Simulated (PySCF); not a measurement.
**Atomic calculation for Rb⁺**

Rb⁺, configuration 1s2 2s2 2p6 3s2 3p6 3d10 4s2 4p6, multiplicity 1. Computed at this level: unrestricted BP86, STO-3G, non-relativistic, point nucleus (PySCF).

**Input file**
```python
from pyscf import gto, scf, dft, mp, cc
import basis_set_exchange as bse
mol = gto.M(atom="Rb 0 0 0", charge=1, spin=0, symmetry="D2h",
            basis=gto.basis.parse(bse.get_basis("STO-3G", elements=["Rb"], fmt="nwchem", header=False)))
mf = dft.UKS(mol, xc="B88,P86")
mf.irrep_nelec = {'Ag': (6, 6), 'B1g': (1, 1), 'B2g': (1, 1), 'B3g': (1, 1), 'B1u': (3, 3), 'B2u': (3, 3), 'B3u': (3, 3)}
mf.kernel()
```

The script is an equivalent of what the driver set up; the driver started from orbitals of its own, so the log can be shorter than this script's would be, and it computed the properties (radii, ⟨L²⟩, response) afterwards. It held the occupations shell by shell, which the script's counts by irreducible representation don't always enforce.

Hardware: 1 thread of Arm Neoverse V1, 23 GiB of memory available, shared host.

Launched within a batch (the task file carries these settings):
```bash
OMP_NUM_THREADS=1 python <driver script> TASK.json OUT
```

**Log (extracts)**
```
damping factor = 0
level_shift factor = 0
DIIS = <class 'pyscf.scf.diis.CDIIS'>
diis_start_cycle = 1
diis_space = 10
diis_damp = 0
SCF conv_tol = 1e-09
SCF conv_tol_grad = None
number electrons alpha = 18  beta = 18
XC functionals = B88,P86
    A. D. Becke.,  Phys. Rev. A 38, 3098 (1988)
    J. P. Perdew.,  Phys. Rev. B 33, 8822 (1986)
cycle= 1 E= -2909.2343222221  delta_E= -0.00478  |g|= 0.00552  |ddm|= 0.0652
cycle= 2 E= -2909.23433086854  delta_E= -8.65e-06  |g|= 0.00183  |ddm|= 0.00866
cycle= 3 E= -2909.2343329434  delta_E= -2.07e-06  |g|= 0.000474  |ddm|= 0.00379
cycle= 4 E= -2909.23433308358  delta_E= -1.4e-07  |g|= 1.82e-08  |ddm|= 0.000764
cycle= 5 E= -2909.23433308359  delta_E= -1.36e-12  |g|= 2.75e-10  |ddm|= 2.92e-08
converged SCF energy = -2909.23433308359  <S^2> = 7.1054274e-15  2S+1 = 1
```

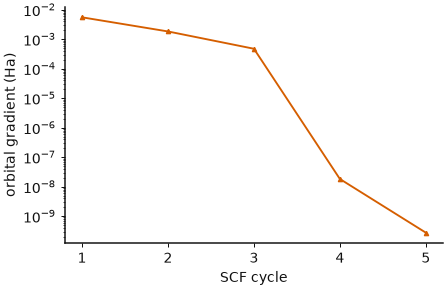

Figure 1. Convergence: orbital gradient against the SCF cycle. The residual falls at every step. It goes from 0.0055 to 2.7×10⁻¹⁰ in 5 steps.

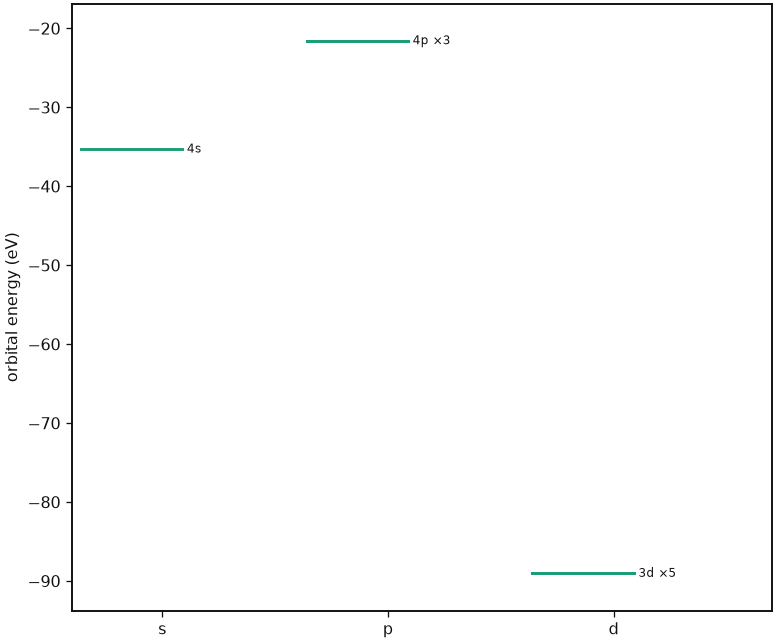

Figure 2. Orbital energies of the mean field, from the top down to −89.0 eV, by angular momentum; ×n counts the orbitals under one label. The highest filled orbital is 4p at −21.6 eV, the lowest empty one s at −3.34 eV.

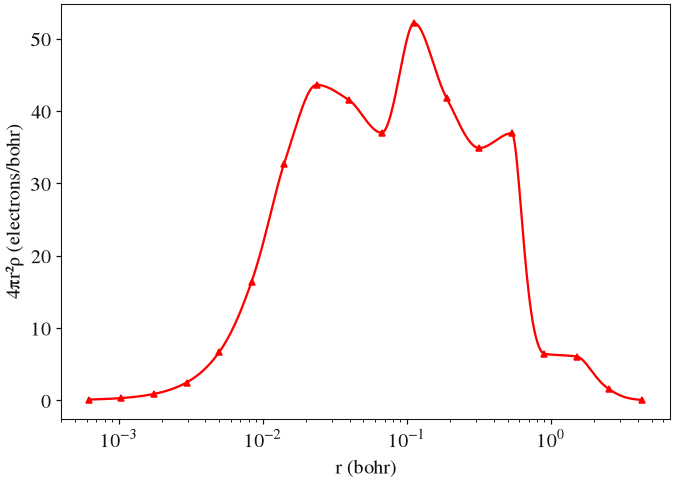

Figure 3. Spherically averaged radial density 4πr²ρ of the mean field; markers are the stored points, which are sparse, and the line is a monotone interpolation between them. The largest stored value is 52.1 electrons/bohr at r = 0.11 bohr. Root-mean-square radii of the shells: 2s 0.197, 3d 0.522, 3s 0.564, 3p 0.572, 4s 1.64, 4p 1.90 bohr.

**Outcome**

- outcome: converged
- total energy: −2909.2343 hartree
- kinetic energy: 2904.2083 hartree
- SCF iterations: 5

**What is odd here**

One thing in this input was made odd on purpose: minimal basis. The program ran to the end. Its numbers are those of this setting; this run alone doesn't show how far the oddity moves them. Relativity is left out, which matters for an atom this heavy.

Time and hardware: the PySCF run behind this took 0.2 s of wall time on one thread of Arm Neoverse V1. The machine was shared with other jobs. Work shared with other runs, such as the integrals, isn't counted.
